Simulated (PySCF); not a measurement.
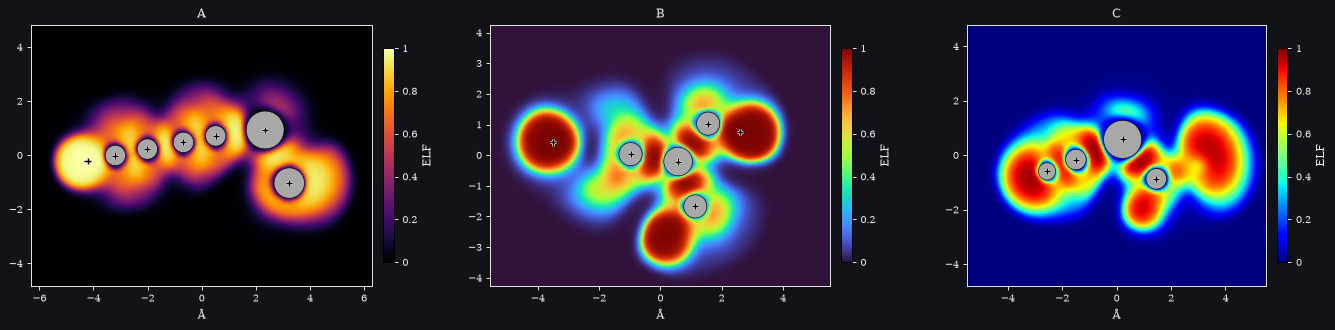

The ELF of 3 systems, each on a plane through atoms (crosses mark nuclei in the plane; grey discs cover the cores).

All numbers below come from PBE0/pcSseg-1, SCF density, gas phase, non-relativistic in PySCF.

System 1: C3H7NSSi2, the plane of atoms C2, Si3 and C7. Geometry: GFN2-xTB.

```xyz
14

N     3.5369   -0.3720   -1.0096
C     2.5648   -0.3071   -0.4079
Si    0.9855   -0.1682    0.5794
C    -0.0304    1.3266   -0.0129
Si   -1.8554    0.8053   -0.2316
S    -1.8732   -1.2490    0.3913
C    -0.1067   -1.6578    0.1107
H     1.3196   -0.1557    2.0045
H     0.0418    2.1478    0.6972
H     0.3540    1.7098   -0.9573
H    -2.7668    1.5003    0.6643
H    -2.2591    0.9031   -1.6326
H    -0.0009   -1.9454   -0.9349
H     0.0892   -2.5382    0.7174
```

System 2: C5H6SSi (SMILES C#CC#C[SiH2]SC), the plane of atoms C4, Si5 and S6. Geometry: GFN2-xTB.

| atom | x (Å) | y (Å) | z (Å) |
| --- | --- | --- | --- |
| C | 3.9781 | 0.3328 | -0.6286 |
| C | 2.9103 | -0.0582 | -0.2283 |
| C | 1.7009 | -0.4807 | 0.2199 |
| C | 0.6222 | -0.8749 | 0.6159 |
| Si | -1.0516 | -1.3343 | 1.2325 |
| S | -2.1479 | 0.4918 | 1.5613 |
| C | -2.0566 | 1.2160 | -0.1050 |
| H | 4.9093 | 0.6676 | -0.9756 |
| H | -0.9956 | -1.9594 | 2.5418 |
| H | -1.7399 | -2.0968 | 0.1922 |
| H | -2.5776 | 0.5773 | -0.8123 |
| H | -2.5397 | 2.1861 | -0.0541 |
| H | -1.0162 | 1.3332 | -0.3929 |

System 3: C6H11B, the plane of atoms B2, C1 and H8. Geometry: GFN2-xTB.

| atom | x (Å) | y (Å) | z (Å) |
| --- | --- | --- | --- |
| C | -1.8932 | 1.2250 | 0.1367 |
| B | -1.0081 | -0.0781 | 0.2060 |
| C | -1.6722 | -1.5026 | 0.0884 |
| C | 0.5430 | 0.0504 | 0.4399 |
| C | 1.5659 | -0.6290 | -0.4285 |
| C | 2.7374 | 0.1984 | -0.0064 |
| C | 1.4634 | 0.8516 | -0.4390 |
| H | -2.9378 | 1.0433 | -0.1043 |
| H | -1.5004 | 1.9392 | -0.5851 |
| H | -1.8652 | 1.7368 | 1.0986 |
| H | -2.5937 | -1.5759 | 0.6631 |
| H | -1.9562 | -1.6746 | -0.9507 |
| H | -1.0207 | -2.3221 | 0.3814 |
| H | 0.7926 | 0.0742 | 1.5059 |
| H | 1.4685 | -1.3808 | -1.1818 |
| H | 3.0129 | 0.2248 | 1.0436 |
| H | 3.5877 | 0.2526 | -0.6766 |
| H | 1.2672 | 1.5730 | -1.2030 |

Match each panel to its system.

Panel A is system 2, C5H6SSi: the plane holds C, Si, S and H. C–C (1.21 Å): the ELF peaks at about 0.85 between the atoms; a short, multiple covalent bond. Panel B is system 3, C6H11B: the plane holds C, B and H. C–B (1.57 Å): the ELF peaks at about 1 between the atoms: a shared electron pair. Panel C is system 1, C3H7NSSi2: the plane holds N, C and Si. C–N (1.15 Å): the ELF peaks at about 0.85 between the atoms; a short, multiple covalent bond.

Run times: 3 timed runs behind this (PBE0/pcSseg-1 NMR shielding; inputs of 13 to 18 atoms) needed 25 to 30 s of wall time each, on one thread of Arm Neoverse V1 or Arm Neoverse V2. The hosts were shared, so the times are rough.
